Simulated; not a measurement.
Run report: CH6OSi, molecular dynamics (part 1 of 3)

CH6OSi, computed with RKS PBE0/cc-pVDZ.

It belongs to a series of runs on one base structure; here: dynamics from the start. Figures and captions count atoms from 1; the log counts them from 0 in places.

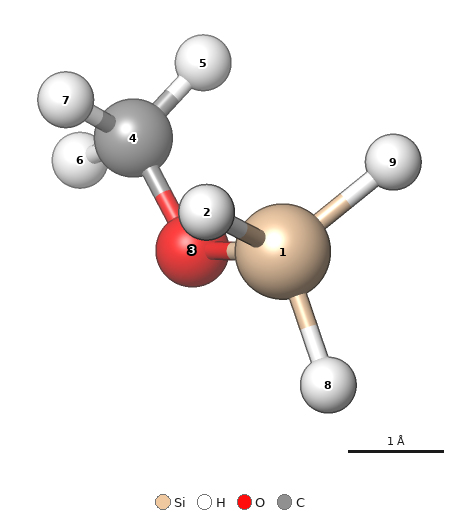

The input geometry (ball-and-stick view, seen at a tilt; atoms are numbered from 1 in the order of the input).

Results in brief:

| quantity | value |
| --- | --- |
| outcome | finished |
| mean temperature over the second half | 481 K |
| trajectory | 100 steps, 100 fs |
| ensemble | nve |
| temperature in the input | 1000.0 K |
| time step | 1.0 fs |
| potential energy (last step) | −11052.2590 eV |
| mean-field energy (last step) | −11052.2590 eV |
| largest force (length of the vector) (last step) | 1.973 eV/Å |
| hardware | 1 thread of Arm Neoverse V2, 24 GiB of memory available, shared host |
| wall time | 3.6 min |
| peak memory | 0.13 GiB |

So short a trajectory is not equilibrated.

Input:
```yaml
crystal:
  periodic: [false, false, false]
  atoms:
    - { symbol: Si, position_ang: [-0.006118, -0.023698, -0.053805] }
    - { symbol: H, position_ang: [0.185796, -0.222467, 1.423177] }
    - { symbol: O, position_ang: [1.475162, -0.023337, -0.857552] }
    - { symbol: C, position_ang: [2.329867, -1.143109, -0.814538] }
    - { symbol: H, position_ang: [1.855059, -2.044653, -1.245017] }
    - { symbol: H, position_ang: [3.227291, -0.91208, -1.407723] }
    - { symbol: H, position_ang: [2.650592, -1.381228, 0.21695] }
    - { symbol: H, position_ang: [-0.615034, 1.310762, -0.328097] }
    - { symbol: H, position_ang: [-0.892814, -1.123488, -0.565696] }
basis:
  gaussian: { orbitals: cc-pVDZ }
hamiltonian:
  xc: pbe0
md:
  timestep: 1.0
  n_steps: 100
  ensemble: nve
  temperature: 1000.0
  initial_velocities: maxwell_boltzmann
  seed: 815801
```

Run as:
```bash
dft run input.yaml --threads 1 --pin off --max-ram 2048MiB --backend cpu --events-out ev --progress --plain --runs-dir out
```

Log:
```
Engine: dft, aarch64-unknown-linux-gnu
Functional definition: PBE0
  parameter a = 0.25
  parameter kappa = 0.804
  parameter beta = 0.06672455060314922
  exchange = (1 - a)*pbe_x(kappa = kappa, mu = beta*pi^2/3) + a*exact_x
  correlation = pbe_c(beta = beta)
812 factors; integrals over basis functions are off by at most 4.1e-4 eV
mean field evaluation 1: about -11049.5028 eV, gradient 4.0e1 eV
mean field evaluation 2: about -11045.2466 eV, gradient 6.2e1 eV
mean field evaluation 4: about -11052.7126 eV, gradient 2.4e0 eV
mean field evaluation 8: about -11052.7507 eV, gradient 2.4e-2 eV
mean field -11052.75073385 eV, -406.1810976455 hartree, gradient 3.6e-5 eV, S^2 0.000000; 0 other end points of the search recorded, 0 dependent functions left out
the calculation of the forces begins
reference -11052.75076061 eV, -406.1810986289 hartree; 17, 17 occupied and 59, 59 virtual orbitals, 812 factors
md step     0: t =     0.00 fs  T =  1000.0 K  F+E_penalty+E_count = -11052.75073385 eV  E_kin = 0.904820 eV  conserved = -11051.84591386 eV  (23 SCF iters)
these checks for a lower state are left out or cut short: starts, cluster_reference, orbital_swaps, neighbouring_geometries, increment
812 factors; integrals over basis functions are off by at most 3.9e-4 eV
mean field evaluation 16: about -11052.6675 eV, gradient 1.4e-2 eV
mean field -11052.69327683 eV, -406.1789861389 hartree, gradient 1.2e-5 eV, S^2 0.000000; 0 other end points of the search recorded, 0 dependent functions left out
the calculation of the forces begins
reference -11052.69330375 eV, -406.1789871284 hartree; 17, 17 occupied and 59, 59 virtual orbitals, 812 factors
md step     1: t =     1.00 fs  T =   938.6 K  F+E_penalty+E_count = -11052.69327683 eV  E_kin = 0.849256 eV  conserved = -11051.84402092 eV  (27 SCF iters)
[... from here on the SCF iterations and repeated set-up lines of each step are left out, up to the last step ...]
md step     2: t =     2.00 fs  T =   784.5 K  F+E_penalty+E_count = -11052.54969630 eV  E_kin = 0.709826 eV  conserved = -11051.83987002 eV  (27 SCF iters)
md step     3: t =     3.00 fs  T =   604.7 K  F+E_penalty+E_count = -11052.38345594 eV  E_kin = 0.547157 eV  conserved = -11051.83629919 eV  (27 SCF iters)
md step     4: t =     4.00 fs  T =   458.5 K  F+E_penalty+E_count = -11052.24988849 eV  E_kin = 0.414844 eV  conserved = -11051.83504452 eV  (27 SCF iters)
md step     5: t =     5.00 fs  T =   367.8 K  F+E_penalty+E_count = -11052.16890273 eV  E_kin = 0.332826 eV  conserved = -11051.83607635 eV  (27 SCF iters)
md step     6: t =     6.00 fs  T =   318.6 K  F+E_penalty+E_count = -11052.12585961 eV  E_kin = 0.288251 eV  conserved = -11051.83760819 eV  (27 SCF iters)
md step     7: t =     7.00 fs  T =   289.6 K  F+E_penalty+E_count = -11052.09947351 eV  E_kin = 0.262070 eV  conserved = -11051.83740302 eV  (27 SCF iters)
md step     8: t =     8.00 fs  T =   284.3 K  F+E_penalty+E_count = -11052.09331786 eV  E_kin = 0.257210 eV  conserved = -11051.83610820 eV  (27 SCF iters)
md step     9: t =     9.00 fs  T =   317.5 K  F+E_penalty+E_count = -11052.12439783 eV  E_kin = 0.287243 eV  conserved = -11051.83715525 eV  (27 SCF iters)
md step    10: t =    10.00 fs  T =   373.5 K  F+E_penalty+E_count = -11052.17777294 eV  E_kin = 0.337912 eV  conserved = -11051.83986097 eV  (27 SCF iters)
md step    11: t =    11.00 fs  T =   415.6 K  F+E_penalty+E_count = -11052.21628585 eV  E_kin = 0.376065 eV  conserved = -11051.84022115 eV  (27 SCF iters)
md step    12: t =    12.00 fs  T =   437.7 K  F+E_penalty+E_count = -11052.23426958 eV  E_kin = 0.396024 eV  conserved = -11051.83824547 eV  (27 SCF iters)
md step    13: t =    13.00 fs  T =   466.9 K  F+E_penalty+E_count = -11052.25952644 eV  E_kin = 0.422459 eV  conserved = -11051.83706724 eV  (27 SCF iters)
md step    14: t =    14.00 fs  T =   521.3 K  F+E_penalty+E_count = -11052.30982973 eV  E_kin = 0.471713 eV  conserved = -11051.83811677 eV  (27 SCF iters)
md step    15: t =    15.00 fs  T =   585.9 K  F+E_penalty+E_count = -11052.37033517 eV  E_kin = 0.530090 eV  conserved = -11051.84024482 eV  (27 SCF iters)
md step    16: t =    16.00 fs  T =   626.2 K  F+E_penalty+E_count = -11052.40842455 eV  E_kin = 0.566594 eV  conserved = -11051.84183097 eV  (27 SCF iters)
md step    17: t =    17.00 fs  T =   616.2 K  F+E_penalty+E_count = -11052.39919541 eV  E_kin = 0.557567 eV  conserved = -11051.84162862 eV  (25 SCF iters)
md step    18: t =    18.00 fs  T =   561.3 K  F+E_penalty+E_count = -11052.34675110 eV  E_kin = 0.507880 eV  conserved = -11051.83887157 eV  (27 SCF iters)
md step    19: t =    19.00 fs  T =   506.9 K  F+E_penalty+E_count = -11052.29395149 eV  E_kin = 0.458610 eV  conserved = -11051.83534180 eV  (27 SCF iters)
md step    20: t =    20.00 fs  T =   505.4 K  F+E_penalty+E_count = -11052.29255678 eV  E_kin = 0.457323 eV  conserved = -11051.83523426 eV  (27 SCF iters)
md step    21: t =    21.00 fs  T =   558.8 K  F+E_penalty+E_count = -11052.34431310 eV  E_kin = 0.505576 eV  conserved = -11051.83873720 eV  (27 SCF iters)
md step    22: t =    22.00 fs  T =   615.5 K  F+E_penalty+E_count = -11052.39844518 eV  E_kin = 0.556888 eV  conserved = -11051.84155688 eV  (27 SCF iters)
md step    23: t =    23.00 fs  T =   629.9 K  F+E_penalty+E_count = -11052.41149551 eV  E_kin = 0.569916 eV  conserved = -11051.84157969 eV  (27 SCF iters)
md step    24: t =    24.00 fs  T =   598.1 K  F+E_penalty+E_count = -11052.38114326 eV  E_kin = 0.541152 eV  conserved = -11051.83999121 eV  (27 SCF iters)
md step    25: t =    25.00 fs  T =   544.8 K  F+E_penalty+E_count = -11052.33139028 eV  E_kin = 0.492921 eV  conserved = -11051.83846934 eV  (27 SCF iters)
md step    26: t =    26.00 fs  T =   496.3 K  F+E_penalty+E_count = -11052.28681508 eV  E_kin = 0.449100 eV  conserved = -11051.83771496 eV  (27 SCF iters)
md step    27: t =    27.00 fs  T =   466.7 K  F+E_penalty+E_count = -11052.26004098 eV  E_kin = 0.422293 eV  conserved = -11051.83774766 eV  (27 SCF iters)
md step    28: t =    28.00 fs  T =   455.8 K  F+E_penalty+E_count = -11052.25074833 eV  E_kin = 0.412421 eV  conserved = -11051.83832741 eV  (27 SCF iters)
md step    29: t =    29.00 fs  T =   456.1 K  F+E_penalty+E_count = -11052.25113122 eV  E_kin = 0.412694 eV  conserved = -11051.83843683 eV  (27 SCF iters)
md step    30: t =    30.00 fs  T =   468.1 K  F+E_penalty+E_count = -11052.26103635 eV  E_kin = 0.423530 eV  conserved = -11051.83750619 eV  (27 SCF iters)
md step    31: t =    31.00 fs  T =   502.0 K  F+E_penalty+E_count = -11052.29212899 eV  E_kin = 0.454216 eV  conserved = -11051.83791333 eV  (27 SCF iters)
md step    32: t =    32.00 fs  T =   546.9 K  F+E_penalty+E_count = -11052.33543190 eV  E_kin = 0.494841 eV  conserved = -11051.84059076 eV  (27 SCF iters)
md step    33: t =    33.00 fs  T =   562.8 K  F+E_penalty+E_count = -11052.35128923 eV  E_kin = 0.509220 eV  conserved = -11051.84206953 eV  (27 SCF iters)
md step    34: t =    34.00 fs  T =   526.3 K  F+E_penalty+E_count = -11052.31673313 eV  E_kin = 0.476192 eV  conserved = -11051.84054158 eV  (27 SCF iters)
md step    35: t =    35.00 fs  T =   459.1 K  F+E_penalty+E_count = -11052.25317873 eV  E_kin = 0.415419 eV  conserved = -11051.83775992 eV  (27 SCF iters)
md step    36: t =    36.00 fs  T =   405.2 K  F+E_penalty+E_count = -11052.20265266 eV  E_kin = 0.366631 eV  conserved = -11051.83602193 eV  (24 SCF iters)
md step    37: t =    37.00 fs  T =   393.0 K  F+E_penalty+E_count = -11052.19207880 eV  E_kin = 0.355631 eV  conserved = -11051.83644732 eV  (28 SCF iters)
md step    38: t =    38.00 fs  T =   415.9 K  F+E_penalty+E_count = -11052.21500138 eV  E_kin = 0.376358 eV  conserved = -11051.83864375 eV  (27 SCF iters)
md step    39: t =    39.00 fs  T =   440.0 K  F+E_penalty+E_count = -11052.23868152 eV  E_kin = 0.398110 eV  conserved = -11051.84057124 eV  (27 SCF iters)
md step    40: t =    40.00 fs  T =   438.6 K  F+E_penalty+E_count = -11052.23658151 eV  E_kin = 0.396887 eV  conserved = -11051.83969424 eV  (27 SCF iters)
md step    41: t =    41.00 fs  T =   428.1 K  F+E_penalty+E_count = -11052.22400737 eV  E_kin = 0.387330 eV  conserved = -11051.83667746 eV  (27 SCF iters)
md step    42: t =    42.00 fs  T =   451.6 K  F+E_penalty+E_count = -11052.24472973 eV  E_kin = 0.408653 eV  conserved = -11051.83607649 eV  (27 SCF iters)
md step    43: t =    43.00 fs  T =   517.7 K  F+E_penalty+E_count = -11052.30753383 eV  E_kin = 0.468456 eV  conserved = -11051.83907791 eV  (27 SCF iters)
md step    44: t =    44.00 fs  T =   583.6 K  F+E_penalty+E_count = -11052.36980171 eV  E_kin = 0.528047 eV  conserved = -11051.84175447 eV  (27 SCF iters)
md step    45: t =    45.00 fs  T =   607.5 K  F+E_penalty+E_count = -11052.39144630 eV  E_kin = 0.549665 eV  conserved = -11051.84178083 eV  (27 SCF iters)
md step    46: t =    46.00 fs  T =   587.4 K  F+E_penalty+E_count = -11052.37144553 eV  E_kin = 0.531471 eV  conserved = -11051.83997497 eV  (27 SCF iters)
md step    47: t =    47.00 fs  T =   552.0 K  F+E_penalty+E_count = -11052.33756563 eV  E_kin = 0.499473 eV  conserved = -11051.83809274 eV  (27 SCF iters)
md step    48: t =    48.00 fs  T =   531.1 K  F+E_penalty+E_count = -11052.31829880 eV  E_kin = 0.480563 eV  conserved = -11051.83773579 eV  (27 SCF iters)
md step    49: t =    49.00 fs  T =   529.0 K  F+E_penalty+E_count = -11052.31799041 eV  E_kin = 0.478633 eV  conserved = -11051.83935692 eV  (27 SCF iters)
md step    50: t =    50.00 fs  T =   520.7 K  F+E_penalty+E_count = -11052.31219469 eV  E_kin = 0.471147 eV  conserved = -11051.84104772 eV  (26 SCF iters)
md step    51: t =    51.00 fs  T =   485.3 K  F+E_penalty+E_count = -11052.27864334 eV  E_kin = 0.439113 eV  conserved = -11051.83953009 eV  (27 SCF iters)
md step    52: t =    52.00 fs  T =   450.4 K  F+E_penalty+E_count = -11052.24291729 eV  E_kin = 0.407545 eV  conserved = -11051.83537272 eV  (27 SCF iters)
md step    53: t =    53.00 fs  T =   474.7 K  F+E_penalty+E_count = -11052.26439833 eV  E_kin = 0.429519 eV  conserved = -11051.83487898 eV  (27 SCF iters)
md step    54: t =    54.00 fs  T =   561.6 K  F+E_penalty+E_count = -11052.34813748 eV  E_kin = 0.508134 eV  conserved = -11051.84000299 eV  (24 SCF iters)
md step    55: t =    55.00 fs  T =   635.4 K  F+E_penalty+E_count = -11052.41931395 eV  E_kin = 0.574889 eV  conserved = -11051.84442540 eV  (26 SCF iters)
md step    56: t =    56.00 fs  T =   626.6 K  F+E_penalty+E_count = -11052.41078950 eV  E_kin = 0.566938 eV  conserved = -11051.84385127 eV  (27 SCF iters)
md step    57: t =    57.00 fs  T =   540.2 K  F+E_penalty+E_count = -11052.32873418 eV  E_kin = 0.488809 eV  conserved = -11051.83992486 eV  (27 SCF iters)
md step    58: t =    58.00 fs  T =   437.5 K  F+E_penalty+E_count = -11052.23215545 eV  E_kin = 0.395896 eV  conserved = -11051.83625907 eV  (27 SCF iters)
md step    59: t =    59.00 fs  T =   377.4 K  F+E_penalty+E_count = -11052.17706389 eV  E_kin = 0.341440 eV  conserved = -11051.83562371 eV  (27 SCF iters)
md step    60: t =    60.00 fs  T =   369.6 K  F+E_penalty+E_count = -11052.17286958 eV  E_kin = 0.334418 eV  conserved = -11051.83845143 eV  (27 SCF iters)
md step    61: t =    61.00 fs  T =   370.6 K  F+E_penalty+E_count = -11052.17717607 eV  E_kin = 0.335285 eV  conserved = -11051.84189102 eV  (27 SCF iters)
md step    62: t =    62.00 fs  T =   330.8 K  F+E_penalty+E_count = -11052.14074574 eV  E_kin = 0.299328 eV  conserved = -11051.84141808 eV  (27 SCF iters)
md step    63: t =    63.00 fs  T =   262.9 K  F+E_penalty+E_count = -11052.07390642 eV  E_kin = 0.237837 eV  conserved = -11051.83606913 eV  (28 SCF iters)
md step    64: t =    64.00 fs  T =   246.3 K  F+E_penalty+E_count = -11052.05522103 eV  E_kin = 0.222895 eV  conserved = -11051.83232556 eV  (27 SCF iters)
md step    65: t =    65.00 fs  T =   333.5 K  F+E_penalty+E_count = -11052.13745609 eV  E_kin = 0.301780 eV  conserved = -11051.83567644 eV  (27 SCF iters)
md step    66: t =    66.00 fs  T =   476.9 K  F+E_penalty+E_count = -11052.27271158 eV  E_kin = 0.431502 eV  conserved = -11051.84120971 eV  (27 SCF iters)
md step    67: t =    67.00 fs  T =   592.4 K  F+E_penalty+E_count = -11052.37853735 eV  E_kin = 0.535988 eV  conserved = -11051.84254983 eV  (27 SCF iters)
md step    68: t =    68.00 fs  T =   652.1 K  F+E_penalty+E_count = -11052.43035671 eV  E_kin = 0.590026 eV  conserved = -11051.84033102 eV  (27 SCF iters)
md step    69: t =    69.00 fs  T =   685.4 K  F+E_penalty+E_count = -11052.45850172 eV  E_kin = 0.620206 eV  conserved = -11051.83829550 eV  (27 SCF iters)
md step    70: t =    70.00 fs  T =   723.8 K  F+E_penalty+E_count = -11052.49356628 eV  E_kin = 0.654870 eV  conserved = -11051.83869599 eV  (27 SCF iters)
md step    71: t =    71.00 fs  T =   761.1 K  F+E_penalty+E_count = -11052.53005198 eV  E_kin = 0.688695 eV  conserved = -11051.84135673 eV  (27 SCF iters)
md step    72: t =    72.00 fs  T =   757.0 K  F+E_penalty+E_count = -11052.52878904 eV  E_kin = 0.684934 eV  conserved = -11051.84385535 eV  (24 SCF iters)
md step    73: t =    73.00 fs  T =   677.2 K  F+E_penalty+E_count = -11052.45540509 eV  E_kin = 0.612744 eV  conserved = -11051.84266074 eV  (27 SCF iters)
md step    74: t =    74.00 fs  T =   546.5 K  F+E_penalty+E_count = -11052.33187783 eV  E_kin = 0.494501 eV  conserved = -11051.83737701 eV  (27 SCF iters)
md step    75: t =    75.00 fs  T =   444.9 K  F+E_penalty+E_count = -11052.23666338 eV  E_kin = 0.402536 eV  conserved = -11051.83412747 eV  (27 SCF iters)
md step    76: t =    76.00 fs  T =   418.4 K  F+E_penalty+E_count = -11052.21611714 eV  E_kin = 0.378604 eV  conserved = -11051.83751287 eV  (27 SCF iters)
md step    77: t =    77.00 fs  T =   420.3 K  F+E_penalty+E_count = -11052.22247282 eV  E_kin = 0.380291 eV  conserved = -11051.84218177 eV  (27 SCF iters)
md step    78: t =    78.00 fs  T =   380.9 K  F+E_penalty+E_count = -11052.18656173 eV  E_kin = 0.344639 eV  conserved = -11051.84192264 eV  (27 SCF iters)
md step    79: t =    79.00 fs  T =   298.0 K  F+E_penalty+E_count = -11052.10765009 eV  E_kin = 0.269609 eV  conserved = -11051.83804086 eV  (27 SCF iters)
md step    80: t =    80.00 fs  T =   227.8 K  F+E_penalty+E_count = -11052.04098288 eV  E_kin = 0.206109 eV  conserved = -11051.83487425 eV  (27 SCF iters)
md step    81: t =    81.00 fs  T =   220.8 K  F+E_penalty+E_count = -11052.03447847 eV  E_kin = 0.199756 eV  conserved = -11051.83472297 eV  (27 SCF iters)
md step    82: t =    82.00 fs  T =   280.0 K  F+E_penalty+E_count = -11052.09068484 eV  E_kin = 0.253309 eV  conserved = -11051.83737597 eV  (27 SCF iters)
md step    83: t =    83.00 fs  T =   362.7 K  F+E_penalty+E_count = -11052.16892806 eV  E_kin = 0.328194 eV  conserved = -11051.84073414 eV  (27 SCF iters)
md step    84: t =    84.00 fs  T =   417.9 K  F+E_penalty+E_count = -11052.21953714 eV  E_kin = 0.378105 eV  conserved = -11051.84143165 eV  (27 SCF iters)
md step    85: t =    85.00 fs  T =   437.9 K  F+E_penalty+E_count = -11052.23447451 eV  E_kin = 0.396250 eV  conserved = -11051.83822477 eV  (27 SCF iters)
md step    86: t =    86.00 fs  T =   469.6 K  F+E_penalty+E_count = -11052.26077651 eV  E_kin = 0.424931 eV  conserved = -11051.83584508 eV  (27 SCF iters)
md step    87: t =    87.00 fs  T =   545.0 K  F+E_penalty+E_count = -11052.33179957 eV  E_kin = 0.493107 eV  conserved = -11051.83869216 eV  (28 SCF iters)
md step    88: t =    88.00 fs  T =   625.2 K  F+E_penalty+E_count = -11052.40824422 eV  E_kin = 0.565658 eV  conserved = -11051.84258656 eV  (27 SCF iters)
md step    89: t =    89.00 fs  T =   653.9 K  F+E_penalty+E_count = -11052.43404967 eV  E_kin = 0.591665 eV  conserved = -11051.84238463 eV  (27 SCF iters)
md step    90: t =    90.00 fs  T =   630.0 K  F+E_penalty+E_count = -11052.40955632 eV  E_kin = 0.570033 eV  conserved = -11051.83952308 eV  (24 SCF iters)
md step    91: t =    91.00 fs  T =   595.3 K  F+E_penalty+E_count = -11052.37626064 eV  E_kin = 0.538662 eV  conserved = -11051.83759879 eV  (27 SCF iters)
md step    92: t =    92.00 fs  T =   582.0 K  F+E_penalty+E_count = -11052.36445902 eV  E_kin = 0.526573 eV  conserved = -11051.83788572 eV  (27 SCF iters)
md step    93: t =    93.00 fs  T =   586.2 K  F+E_penalty+E_count = -11052.37025386 eV  E_kin = 0.530372 eV  conserved = -11051.83988145 eV  (27 SCF iters)
md step    94: t =    94.00 fs  T =   574.8 K  F+E_penalty+E_count = -11052.36227437 eV  E_kin = 0.520128 eV  conserved = -11051.84214641 eV  (27 SCF iters)
md step    95: t =    95.00 fs  T =   514.1 K  F+E_penalty+E_count = -11052.30709443 eV  E_kin = 0.465193 eV  conserved = -11051.84190139 eV  (27 SCF iters)
md step    96: t =    96.00 fs  T =   413.6 K  F+E_penalty+E_count = -11052.21185189 eV  E_kin = 0.374265 eV  conserved = -11051.83758646 eV  (27 SCF iters)
md step    97: t =    97.00 fs  T =   339.9 K  F+E_penalty+E_count = -11052.14127235 eV  E_kin = 0.307586 eV  conserved = -11051.83368607 eV  (27 SCF iters)
md step    98: t =    98.00 fs  T =   348.1 K  F+E_penalty+E_count = -11052.15060480 eV  E_kin = 0.314944 eV  conserved = -11051.83566036 eV  (27 SCF iters)
md step    99: t =    99.00 fs  T =   410.9 K  F+E_penalty+E_count = -11052.21189971 eV  E_kin = 0.371746 eV  conserved = -11051.84015406 eV  (27 SCF iters)
these checks for a lower state are left out or cut short: starts, cluster_reference, orbital_swaps, neighbouring_geometries, increment
812 factors; integrals over basis functions are off by at most 4.7e-4 eV
mean field -11052.25894777 eV, -406.1630248402 hartree, gradient 1.3e-5 eV, S^2 0.000000; 0 other end points of the search recorded, 0 dependent functions left out
the calculation of the forces begins
reference -11052.25897375 eV, -406.1630257950 hartree; 17, 17 occupied and 59, 59 virtual orbitals, 812 factors
812 factors; integrals over basis functions are off by at most 4.7e-4 eV
mean field evaluation 800: about -11052.2589 eV, gradient 2.9e-2 eV
mean field -11052.25894777 eV, -406.1630248402 hartree, gradient 1.3e-5 eV, S^2 0.000000; 1 other end points of the search recorded, 0 dependent functions left out
the calculation of the forces begins
reference -11052.25897375 eV, -406.1630257950 hartree; 17, 17 occupied and 59, 59 virtual orbitals, 812 factors
md step   100: t =   100.00 fs  T =   461.5 K  F+E_penalty+E_count = -11052.25894777 eV  E_kin = 0.417574 eV  conserved = -11051.84137342 eV  (24 SCF iters)
```
